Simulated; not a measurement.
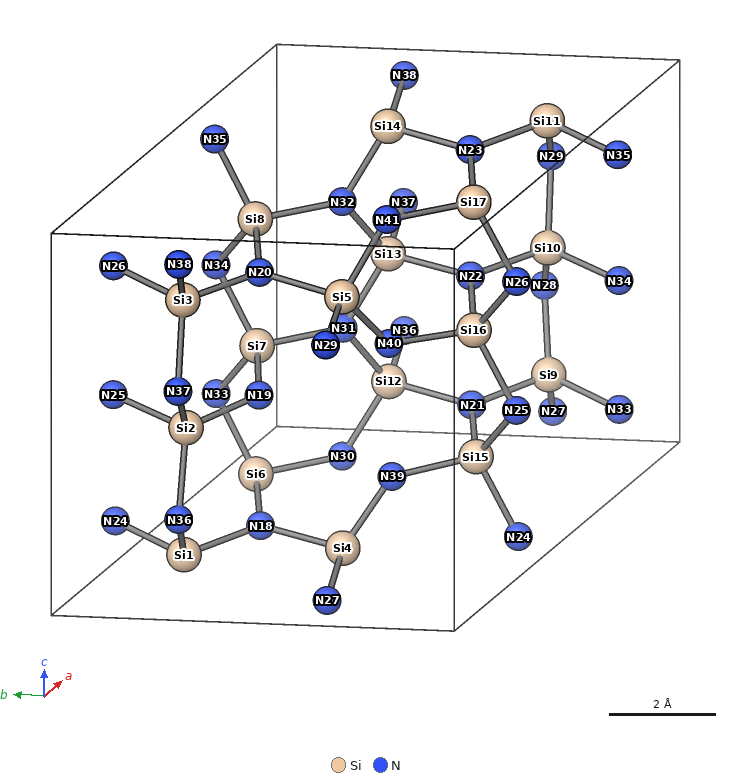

**Figure 1.** The input geometry (ball-and-stick view of the cell of the calculation, seen at an oblique angle; atoms are numbered from 1 in the order of the input). An atom can appear more than once, as a periodic image. Near neighbours in the periodic cell (some may lie outside the picture): Si has 4 N at 1.67 to 1.78 Å; N has 3 Si at 1.72 to 1.78 Å; N has 2 Si at 1.67 to 1.72 Å.

## Run report: Si$_{17}$N$_{24}$, nudged elastic band (part 1 of 3)

System: Si$_{17}$N$_{24}$ (defect cell, 41 atoms in the cell).
Method: DFT, PBEsol, PAW, plane waves.

Figures and captions count atoms from 1; the log counts them from 0 in places.

**Input**
```yaml
crystal:
  lattice:
    - [7.624715, 0.000000, 0.000000]
    - [-3.812357, 6.603197, 0.000000]
    - [0.000000, 0.000000, 8.731299]
  atoms:
    - { symbol: Si, position: [0.173032, 0.767306, 0.083083] }
    - { symbol: Si, position: [0.168975, 0.759894, 0.417846] }
    - { symbol: Si, position: [0.172702, 0.769835, 0.749780] }
    - { symbol: Si, position: [0.230308, 0.405447, 0.086654] }
    - { symbol: Si, position: [0.228954, 0.406712, 0.744897] }
    - { symbol: Si, position: [0.593956, 0.824392, 0.083556] }
    - { symbol: Si, position: [0.595947, 0.822598, 0.418197] }
    - { symbol: Si, position: [0.594851, 0.826345, 0.750481] }
    - { symbol: Si, position: [0.829522, 0.229661, 0.251444] }
    - { symbol: Si, position: [0.828273, 0.231170, 0.583922] }
    - { symbol: Si, position: [0.826222, 0.231396, 0.917451] }
    - { symbol: Si, position: [0.766980, 0.591225, 0.249899] }
    - { symbol: Si, position: [0.766239, 0.592548, 0.584338] }
    - { symbol: Si, position: [0.768314, 0.594079, 0.916854] }
    - { symbol: Si, position: [0.406259, 0.173191, 0.248662] }
    - { symbol: Si, position: [0.401933, 0.175802, 0.581597] }
    - { symbol: Si, position: [0.403667, 0.177250, 0.915838] }
    - { symbol: N, position: [0.332634, 0.666666, 0.084200] }
    - { symbol: N, position: [0.337334, 0.673107, 0.423178] }
    - { symbol: N, position: [0.332903, 0.669218, 0.746869] }
    - { symbol: N, position: [0.668646, 0.331048, 0.248039] }
    - { symbol: N, position: [0.665381, 0.331839, 0.587308] }
    - { symbol: N, position: [0.666627, 0.333679, 0.917109] }
    - { symbol: N, position: [0.334809, 0.028301, 0.080705] }
    - { symbol: N, position: [0.325935, 0.028326, 0.415497] }
    - { symbol: N, position: [0.331412, 0.030755, 0.749876] }
    - { symbol: N, position: [0.969491, 0.298399, 0.083131] }
    - { symbol: N, position: [0.958427, 0.312930, 0.417940] }
    - { symbol: N, position: [0.968844, 0.301625, 0.751937] }
    - { symbol: N, position: [0.701853, 0.670652, 0.083179] }
    - { symbol: N, position: [0.704318, 0.669635, 0.416765] }
    - { symbol: N, position: [0.698401, 0.668748, 0.751155] }
    - { symbol: N, position: [0.671208, 0.966348, 0.249827] }
    - { symbol: N, position: [0.674619, 0.968873, 0.585168] }
    - { symbol: N, position: [0.668892, 0.968852, 0.917249] }
    - { symbol: N, position: [0.029147, 0.699970, 0.248973] }
    - { symbol: N, position: [0.027087, 0.700802, 0.585209] }
    - { symbol: N, position: [0.029423, 0.700067, 0.916524] }
    - { symbol: N, position: [0.311475, 0.328817, 0.237271] }
    - { symbol: N, position: [0.304795, 0.332415, 0.588551] }
    - { symbol: N, position: [0.300495, 0.335427, 0.914974] }
  symmetry: { detect: false }
kpoints:
  mp_grid: { grid: [1, 1, 1], shift: [0.25, 0.25, 0.25] }
hamiltonian:
  xc: pbesol
scf:
  occupations: { method: fermi_dirac, width: 0.01 }
neb:
  images: 5
  f_tol: 0.06
  max_iterations: 90
  relax_end_points: true
  final_atoms:
    - { symbol: Si, position: [0.173032, 0.767306, 0.083083] }
    - { symbol: Si, position: [0.168975, 0.759894, 0.417846] }
    - { symbol: Si, position: [0.172702, 0.769835, 0.749780] }
    - { symbol: Si, position: [0.230308, 0.405447, 0.086654] }
    - { symbol: Si, position: [0.232430, 0.406380, 0.416670] }
    - { symbol: Si, position: [0.593956, 0.824392, 0.083556] }
    - { symbol: Si, position: [0.595947, 0.822598, 0.418197] }
    - { symbol: Si, position: [0.594851, 0.826345, 0.750481] }
    - { symbol: Si, position: [0.829522, 0.229661, 0.251444] }
    - { symbol: Si, position: [0.828273, 0.231170, 0.583922] }
    - { symbol: Si, position: [0.826222, 0.231396, 0.917451] }
    - { symbol: Si, position: [0.766980, 0.591225, 0.249899] }
    - { symbol: Si, position: [0.766239, 0.592548, 0.584338] }
    - { symbol: Si, position: [0.768314, 0.594079, 0.916854] }
    - { symbol: Si, position: [0.406259, 0.173191, 0.248662] }
    - { symbol: Si, position: [0.401933, 0.175802, 0.581597] }
    - { symbol: Si, position: [0.403667, 0.177250, 0.915838] }
    - { symbol: N, position: [0.332634, 0.666666, 0.084200] }
    - { symbol: N, position: [0.337334, 0.673107, 0.423178] }
    - { symbol: N, position: [0.332903, 0.669218, 0.746869] }
    - { symbol: N, position: [0.668646, 0.331048, 0.248039] }
    - { symbol: N, position: [0.665381, 0.331839, 0.587308] }
    - { symbol: N, position: [0.666627, 0.333679, 0.917109] }
    - { symbol: N, position: [0.334809, 0.028301, 0.080705] }
    - { symbol: N, position: [0.325935, 0.028326, 0.415497] }
    - { symbol: N, position: [0.331412, 0.030755, 0.749876] }
    - { symbol: N, position: [0.969491, 0.298399, 0.083131] }
    - { symbol: N, position: [0.958427, 0.312930, 0.417940] }
    - { symbol: N, position: [0.968844, 0.301625, 0.751937] }
    - { symbol: N, position: [0.701853, 0.670652, 0.083179] }
    - { symbol: N, position: [0.704318, 0.669635, 0.416765] }
    - { symbol: N, position: [0.698401, 0.668748, 0.751155] }
    - { symbol: N, position: [0.671208, 0.966348, 0.249827] }
    - { symbol: N, position: [0.674619, 0.968873, 0.585168] }
    - { symbol: N, position: [0.668892, 0.968852, 0.917249] }
    - { symbol: N, position: [0.029147, 0.699970, 0.248973] }
    - { symbol: N, position: [0.027087, 0.700802, 0.585209] }
    - { symbol: N, position: [0.029423, 0.700067, 0.916524] }
    - { symbol: N, position: [0.311475, 0.328817, 0.237271] }
    - { symbol: N, position: [0.304795, 0.332415, 0.588551] }
    - { symbol: N, position: [0.300495, 0.335427, 0.914974] }
```

Hardware: 1 × NVIDIA H100 80GB HBM3, 4 threads of AMD EPYC, 45 GiB of memory available, shared host.

Command:
```bash
dft run in.yaml --threads 4 --pin off --max-ram 42750MiB --runs-dir r --events-out ev --progress --plain --backend cuda --devices 0, --max-vram 37GiB
```

**Log**
```
Pseudopotentials: kind: paw
Functional definition: PBEsol
  exchange = pbesol_x
  correlation = pbesol_c
NEB image 0
Crystal: 41 atoms, lattice volume = 439.599 Å³
Basis set: ecut = 420 eV, 8663 PW (Γ), exchange–correlation on 108×108×120 points (8 copies of the dense FFT grid, shifted against one another)
Bands: 135, of which v1, the nominal top of the filled ones, is band 94 counted from 1 (93 counted from 0)
Symmetry: 1 space group operations
k-points: 1
Non-local potential: Si, projectors of the file, l = 0: 2, l = 1: 2, l = 2: 2
Non-local potential: N, projectors of the file, l = 0: 2, l = 1: 2, l = 2: 1
PAW form: soft (Blöchl's): semilocal exchange-correlation on the pseudo side does not see the compensation charge
PAW frozen core: Si, regenerated for the run's functional, and the local potential with it (the file was generated under x = pbe(κ = 0.804, μ = 0.2195149727645171), c = pbe(β = 0.06672455060314922))
PAW frozen core: N, regenerated for the run's functional, and the local potential with it (the file was generated under x = pbe(κ = 0.804, μ = 0.2195149727645171), c = pbe(β = 0.06672455060314922))
PAW one-centre angular grid: Si, 110 points (default); XC on 64 Gauss nodes
PAW one-centre angular grid: N, 110 points (default); XC on 64 Gauss nodes
Initial density: superposition of atomic densities (neutral atoms: chi_scale 0, normalization atom), corrected by the library's trained network
Initial wavefunctions: pseudopotential atomic-orbital guess
Functional: x = pbesol(κ = 0.804, μ = 0.12345679012345678), c = pbesol(β = 0.046)
SCF iter   1: F=—  HF=-19687.766499 eV  |F-HF|=—  |Δ(HF+E_count)|=         —  Δρ=1.51e-2  dr2=1.21e0  ethr=1.77e-3  ⟨swp⟩=6.0  Hψ=633  notcnv=0  defer=23
preconditioner: auto → Resta (q_TF=auto, 2.368 Å⁻¹)  ε∞=4.1  [insulator: Δε(μ)=0.125 eV  Ē_g=13.772 eV  σ=0.010 eV  W_gap=1.00  n_scr=96 (ndim 8)  ℏωp=24.3 eV  f_vac=0.036  D(μ)=0.76/eV (n_scr^D=0)  ε∞_Penn≈4.1]
SCF iter   2: F=—  HF=-19687.542688 eV  |F-HF|=—  |Δ(HF+E_count)|=   2.24e-1  Δρ=1.16e-2  dr2=8.18e-1  ethr=6.42e-4  ⟨swp⟩=2.0  Hψ=198  notcnv=0  defer=32
SCF iter   3: F=—  HF=-19687.615212 eV  |F-HF|=—  |Δ(HF+E_count)|=   7.25e-2  Δρ=1.82e-2  dr2=2.86e0  ethr=4.35e-4  ⟨swp⟩=2.0  Hψ=184  notcnv=0  defer=32  recentre
SCF iter   4: F=—  HF=-19687.506312 eV  |F-HF|=—  |Δ(HF+E_count)|=   1.09e-1  Δρ=8.24e-3  dr2=5.52e-1  ethr=4.35e-4  ⟨swp⟩=2.0  Hψ=159  notcnv=0  defer=32
SCF iter   5: F=—  HF=-19687.484849 eV  |F-HF|=—  |Δ(HF+E_count)|=   2.15e-2  Δρ=4.55e-3  dr2=1.06e-1  ethr=2.93e-4  ⟨swp⟩=2.0  Hψ=104  notcnv=0  defer=32
SCF iter   6: F=—  HF=-19687.479767 eV  |F-HF|=—  |Δ(HF+E_count)|=   5.08e-3  Δρ=2.22e-3  dr2=2.15e-2  ethr=5.62e-5  ⟨swp⟩=2.0  Hψ=104  notcnv=0  defer=32
SCF iter   7: F=—  HF=-19687.479849 eV  |F-HF|=—  |Δ(HF+E_count)|=   8.22e-5  Δρ=3.53e-3  dr2=7.01e-2  ethr=1.14e-5  ⟨swp⟩=3.0  Hψ=186  notcnv=0  defer=32  recentre
SCF iter   8: F=—  HF=-19687.476873 eV  |F-HF|=—  |Δ(HF+E_count)|=   2.98e-3  Δρ=8.76e-4  dr2=2.97e-3  ethr=1.14e-5  ⟨swp⟩=2.0  Hψ=104  notcnv=0  defer=32
SCF iter   9: F=—  HF=-19687.476197 eV  |F-HF|=—  |Δ(HF+E_count)|=   6.76e-4  Δρ=6.06e-4  dr2=1.51e-3  ethr=1.58e-6  ⟨swp⟩=3.0  Hψ=178  notcnv=0  defer=32
SCF iter  10: F=—  HF=-19687.478597 eV  |F-HF|=—  |Δ(HF+E_count)|=   2.40e-3  Δρ=3.43e-4  dr2=3.72e-4  ethr=8.04e-7  ⟨swp⟩=1.0  Hψ=103  notcnv=0  defer=32
SCF iter  11: F=—  HF=-19687.478131 eV  |F-HF|=—  |Δ(HF+E_count)|=   4.66e-4  Δρ=1.26e-4  dr2=6.09e-5  ethr=1.98e-7  ⟨swp⟩=1.0  Hψ=103  notcnv=0  defer=32
SCF iter  12: F=—  HF=-19687.478293 eV  |F-HF|=—  |Δ(HF+E_count)|=   1.62e-4  Δρ=5.69e-5  dr2=1.71e-5  ethr=3.24e-8  ⟨swp⟩=3.0  Hψ=225  notcnv=0  defer=32
SCF iter  13: F=—  HF=-19687.478302 eV  |F-HF|=—  |Δ(HF+E_count)|=   8.38e-6  Δρ=4.31e-5  dr2=1.41e-5  ethr=9.12e-9  ⟨swp⟩=2.0  Hψ=148  notcnv=0  defer=32
SCF iter  14: F=—  HF=-19687.478304 eV  |F-HF|=—  |Δ(HF+E_count)|=   2.67e-6  Δρ=5.46e-5  dr2=2.54e-5  ethr=7.50e-9  ⟨swp⟩=2.0  Hψ=104  notcnv=0  defer=32
SCF iter  15: F=—  HF=-19687.478304 eV  |F-HF|=—  |Δ(HF+E_count)|=   1.60e-7  Δρ=2.18e-5  dr2=3.38e-6  ethr=7.50e-9  ⟨swp⟩=1.0  Hψ=103  notcnv=0  defer=32
SCF iter  16: F=—  HF=-19687.478305 eV  |F-HF|=—  |Δ(HF+E_count)|=   1.04e-6  Δρ=1.68e-5  dr2=1.88e-6  ethr=1.80e-9  ⟨swp⟩=2.0  Hψ=107  notcnv=0  defer=32
SCF iter  17: F=—  HF=-19687.478306 eV  |F-HF|=—  |Δ(HF+E_count)|=   3.40e-7  Δρ=3.16e-5  dr2=6.69e-6  ethr=1.00e-9  ⟨swp⟩=2.0  Hψ=104  notcnv=0  defer=32  recentre
SCF iter  18: F=—  HF=-19687.478306 eV  |F-HF|=—  |Δ(HF+E_count)|=   1.67e-7  Δρ=1.16e-5  dr2=8.77e-7  ethr=1.00e-9  ⟨swp⟩=1.0  Hψ=103  notcnv=0  defer=32
SCF iter  19: F=-19687.478306 eV  HF=-19687.478306 eV  |F-HF|=1.61e-8  |Δ(HF+E_count)|=   1.16e-7  Δρ=4.09e-6  dr2=9.07e-8  ethr=5.32e-11  ⟨swp⟩=3.0  Hψ=396  notcnv=0
SCF 1 converged in 19 iterations: F = -19687.478306 eV  dr2 = 9.07e-8
NSCF: frozen V_eff on 1 k-points
NEB image 6
preconditioner: auto → Resta (q_TF=auto, 2.368 Å⁻¹)  ε∞=4.2  [insulator: Δε(μ)=0.131 eV  Ē_g=13.682 eV  σ=0.010 eV  W_gap=1.00  n_scr=96 (ndim 8)  ℏωp=24.3 eV  f_vac=0.035  D(μ)=0.57/eV (n_scr^D=0)  ε∞_Penn≈4.2]
preconditioner: auto → LDOS  [insulator: Δε(μ)=0.102 eV  Ē_g=13.739 eV  σ=0.010 eV  W_gap=0.99  n_scr=96 (ndim 8)  ℏωp=24.3 eV  f_vac=0.036  D(μ)=2.38/eV (n_scr^D=8)  ε∞_Penn≈4.1  β→1.0]
NSCF: frozen V_eff on 1 k-points
NEB end point (image 0): max|allowed force component| = 1.874e-2 eV/Å (the criterion of neb.relax_end_points is 1.200e-2)
NEB end point (image 6): max|allowed force component| = 3.481e0 eV/Å (the criterion of neb.relax_end_points is 1.200e-2)
NEB image 0, for its relaxation
Initial density: handed on by an earlier stage of this run
Initial wavefunctions: those handed on with the density
preconditioner: auto → LDOS  [insulator: Δε(μ)=0.093 eV  Ē_g=13.835 eV  σ=0.010 eV  W_gap=0.98  n_scr=96 (ndim 8)  ℏωp=24.3 eV  f_vac=0.035  D(μ)=3.80/eV (n_scr^D=20)  ε∞_Penn≈4.1  β→1.0]
NEB image 0, for its relaxation
preconditioner: auto → LDOS  [insulator: Δε(μ)=0.093 eV  Ē_g=13.835 eV  σ=0.010 eV  W_gap=0.98  n_scr=96 (ndim 8)  ℏωp=24.3 eV  f_vac=0.035  D(μ)=3.82/eV (n_scr^D=20)  ε∞_Penn≈4.1  β→1.0]
NEB image 0, for its relaxation
preconditioner: auto → LDOS  [insulator: Δε(μ)=0.092 eV  Ē_g=13.834 eV  σ=0.010 eV  W_gap=0.98  n_scr=96 (ndim 8)  ℏωp=24.3 eV  f_vac=0.035  D(μ)=3.85/eV (n_scr^D=20)  ε∞_Penn≈4.1  β→1.0]
NEB image 0
preconditioner: auto → LDOS  [insulator: Δε(μ)=0.093 eV  Ē_g=13.834 eV  σ=0.010 eV  W_gap=0.98  n_scr=96 (ndim 8)  ℏωp=24.3 eV  f_vac=0.035  D(μ)=3.78/eV (n_scr^D=20)  ε∞_Penn≈4.1  β→1.0]
NSCF: frozen V_eff on 1 k-points
NEB end point (image 0): relaxed in 16 SCF iterations, 0.000141 eV lower, largest move of an atom 0.002 Å; not tested for a saddle point
NEB image 6, for its relaxation
preconditioner: auto → LDOS  [insulator: Δε(μ)=0.070 eV  Ē_g=13.739 eV  σ=0.010 eV  W_gap=0.94  n_scr=96 (ndim 8)  ℏωp=24.3 eV  f_vac=0.035  D(μ)=11.45/eV (n_scr^D=72)  ε∞_Penn≈4.1  β→1.0]
NEB image 6, for its relaxation
preconditioner: auto → LDOS  [insulator: Δε(μ)=0.067 eV  Ē_g=13.780 eV  σ=0.010 eV  W_gap=0.93  n_scr=96 (ndim 8)  ℏωp=24.3 eV  f_vac=0.035  D(μ)=12.97/eV (n_scr^D=84)  ε∞_Penn≈4.1  β→1.0]
NEB image 6, for its relaxation
preconditioner: auto → LDOS  [insulator: Δε(μ)=0.090 eV  Ē_g=13.841 eV  σ=0.010 eV  W_gap=0.98  n_scr=96 (ndim 8)  ℏωp=24.3 eV  f_vac=0.035  D(μ)=4.33/eV (n_scr^D=20)  ε∞_Penn≈4.1  β→1.0]
preconditioner: auto → Resta (q_TF=auto, 2.368 Å⁻¹)  ε∞=4.1  [insulator: Δε(μ)=0.187 eV  Ē_g=13.840 eV  σ=0.010 eV  W_gap=1.00  n_scr=96 (ndim 8)  ℏωp=24.3 eV  f_vac=0.035  D(μ)=0.03/eV (n_scr^D=0)  ε∞_Penn≈4.1  β→0.5]
NEB image 6, for its relaxation
preconditioner: auto → LDOS  [insulator: Δε(μ)=0.105 eV  Ē_g=13.822 eV  σ=0.010 eV  W_gap=0.99  n_scr=96 (ndim 8)  ℏωp=24.3 eV  f_vac=0.036  D(μ)=2.06/eV (n_scr^D=2)  ε∞_Penn≈4.1  β→1.0]
NEB image 6, for its relaxation
preconditioner: auto → LDOS  [insulator: Δε(μ)=0.091 eV  Ē_g=13.837 eV  σ=0.010 eV  W_gap=0.98  n_scr=96 (ndim 8)  ℏωp=24.3 eV  f_vac=0.035  D(μ)=4.07/eV (n_scr^D=20)  ε∞_Penn≈4.1  β→1.0]
preconditioner: auto → Resta (q_TF=auto, 2.368 Å⁻¹)  ε∞=4.1  [insulator: Δε(μ)=0.126 eV  Ē_g=13.829 eV  σ=0.010 eV  W_gap=1.00  n_scr=96 (ndim 8)  ℏωp=24.3 eV  f_vac=0.035  D(μ)=0.74/eV (n_scr^D=0)  ε∞_Penn≈4.1  β→0.5]
NEB image 6, for its relaxation
preconditioner: auto → LDOS  [insulator: Δε(μ)=0.086 eV  Ē_g=13.835 eV  σ=0.010 eV  W_gap=0.97  n_scr=96 (ndim 8)  ℏωp=24.3 eV  f_vac=0.035  D(μ)=5.20/eV (n_scr^D=22)  ε∞_Penn≈4.1  β→1.0]
NEB image 6, for its relaxation
preconditioner: auto → LDOS  [insulator: Δε(μ)=0.092 eV  Ē_g=13.835 eV  σ=0.010 eV  W_gap=0.98  n_scr=96 (ndim 8)  ℏωp=24.3 eV  f_vac=0.035  D(μ)=3.99/eV (n_scr^D=20)  ε∞_Penn≈4.1  β→1.0]
NEB image 6, for its relaxation
preconditioner: auto → LDOS  [insulator: Δε(μ)=0.093 eV  Ē_g=13.834 eV  σ=0.010 eV  W_gap=0.98  n_scr=96 (ndim 8)  ℏωp=24.3 eV  f_vac=0.035  D(μ)=3.81/eV (n_scr^D=20)  ε∞_Penn≈4.1  β→1.0]
NEB image 6, for its relaxation
preconditioner: auto → LDOS  [insulator: Δε(μ)=0.092 eV  Ē_g=13.834 eV  σ=0.010 eV  W_gap=0.98  n_scr=96 (ndim 8)  ℏωp=24.3 eV  f_vac=0.035  D(μ)=3.90/eV (n_scr^D=20)  ε∞_Penn≈4.1  β→1.0]
NEB image 6
preconditioner: auto → LDOS  [insulator: Δε(μ)=0.093 eV  Ē_g=13.834 eV  σ=0.010 eV  W_gap=0.98  n_scr=96 (ndim 8)  ℏωp=24.3 eV  f_vac=0.035  D(μ)=3.74/eV (n_scr^D=20)  ε∞_Penn≈4.1  β→1.0]
NSCF: frozen V_eff on 1 k-points
NEB end point (image 6): relaxed in 100 SCF iterations, 1.166793 eV lower, largest move of an atom 0.171 Å; not tested for a saddle point
NEB image 1
preconditioner: auto → Resta (q_TF=auto, 2.368 Å⁻¹)  ε∞=4.1  [insulator: Δε(μ)=0.186 eV  Ē_g=13.736 eV  σ=0.010 eV  W_gap=1.00  n_scr=96 (ndim 8)  ℏωp=24.3 eV  f_vac=0.036  D(μ)=0.04/eV (n_scr^D=0)  ε∞_Penn≈4.1]
NEB image 2
preconditioner: auto → Resta (q_TF=auto, 2.368 Å⁻¹)  ε∞=4.1  [insulator: Δε(μ)=0.193 eV  Ē_g=13.696 eV  σ=0.010 eV  W_gap=1.00  n_scr=96 (ndim 8)  ℏωp=24.3 eV  f_vac=0.037  D(μ)=0.03/eV (n_scr^D=0)  ε∞_Penn≈4.1]
NEB image 3
preconditioner: auto → Resta (q_TF=auto, 2.368 Å⁻¹)  ε∞=4.1  [insulator: Δε(μ)=0.167 eV  Ē_g=13.696 eV  σ=0.010 eV  W_gap=1.00  n_scr=96 (ndim 8)  ℏωp=24.3 eV  f_vac=0.036  D(μ)=0.09/eV (n_scr^D=0)  ε∞_Penn≈4.1]
NEB image 4
preconditioner: auto → Resta (q_TF=auto, 2.368 Å⁻¹)  ε∞=4.1  [insulator: Δε(μ)=0.144 eV  Ē_g=13.702 eV  σ=0.010 eV  W_gap=1.00  n_scr=96 (ndim 8)  ℏωp=24.3 eV  f_vac=0.037  D(μ)=0.29/eV (n_scr^D=0)  ε∞_Penn≈4.1]
preconditioner: auto → LDOS  [insulator: Δε(μ)=0.041 eV  Ē_g=13.750 eV  σ=0.010 eV  W_gap=0.77  n_scr=96 (ndim 8)  ℏωp=24.3 eV  f_vac=0.037  D(μ)=40.58/eV (n_scr^D=526)  ε∞_Penn≈4.1  β→1.0]
```

Run time: the PBEsol path search behind this (41 atoms in its input) took 2.2 min on one NVIDIA H100 GPU, with 4 threads of AMD EPYC 7R13. The machine was shared with other jobs. The program was a development build.
